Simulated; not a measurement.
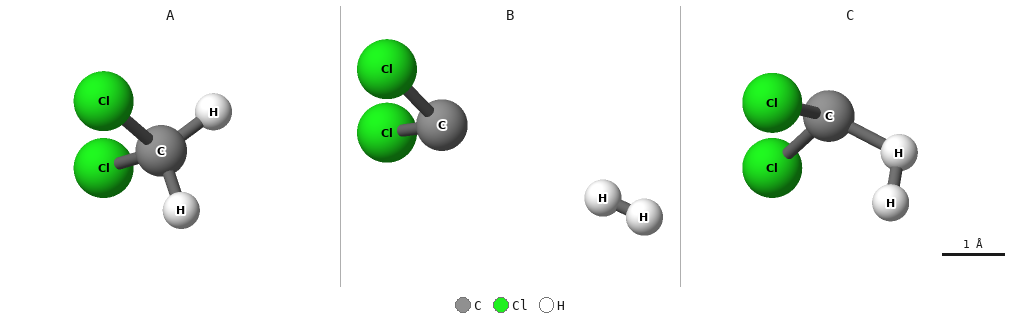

Three geometries of CH2Cl2: a saddle point and the two minima that it joins, in shuffled order. The picture is a ball-and-stick view, seen from a free direction. Sticks join atoms that are closer than about 1.2 times the sum of their covalent radii (a little more with hydrogen).

Stationary points at PBE0-D4/def2-TZVP, single-point energies with wB97X-V, CCSD(T), BLYP-D4, B3LYP-D4, PBE-QIDH, RPA@PBE (def2-TZVPP where no basis is named). The energies are electronic, without zero-point or thermal terms, and both ends are the minima reached downhill from the saddle, with any fragments still in contact.

Which frame is the transition state, what reaction does it lead through, and what barrier is to be expected?

Answer. Frame C is the saddle point. Counted by bonded pieces, B holds CCl₂ + H₂ and A holds CH₂Cl₂. From B over the saddle to A, bonds form: C–H (2.90 → 1.31 → 1.09 Å), C–H (3.65 → 1.81 → 1.09 Å). A bond breaks: H–H (0.75 → 0.88 → 1.79 Å). The saddle has one imaginary mode, 909i cm⁻¹. With wB97X-V the barrier is 0.73 eV from B and 4.53 eV from A, and A lies 3.79 eV below B.

```tsv
level	barrier from B (eV)	barrier from A (eV)	A less B (eV)
wB97X-V	0.73	4.53	−3.79
CCSD(T)	0.77	4.40	−3.63
BLYP-D4	0.63	3.94	−3.32
B3LYP-D4	0.66	4.25	−3.59
PBE-QIDH	0.64	4.60	−3.95
RPA@PBE	0.88	4.29	−3.41
```

At 2 of the 3 structures the mean-field solution behind CCSD(T), PBE-QIDH isn't stable (a lower one of broken symmetry exists), so those energies are less reliable.

Limits of the set-up: the start holds two separate molecules, 2.9 Å apart at their closest, whose relative position is a soft coordinate.

Timing: 21 timed runs behind this (inputs of 5 atoms) took 1.7 to 49 s of wall time each (median 4.2 s), on 2 threads of Arm Neoverse N1. Among them: BLYP-D4/def2-TZVPP (3 runs), 1.7 to 1.9 s each; B3LYP-D4/def2-TZVPP (3 runs), 2.4 to 2.7 s each; wB97X-V/def2-TZVPP (3 runs), 6.5 to 7 s each; CCSD(T)/def2-TZVPP (3 runs), 6.5 to 21 s each; PBE0-D4/def2-TZVP vibrational analysis (3 runs), 21 to 49 s each. Each time covers all that its run computed. The hosts were shared, and the program was a development build.
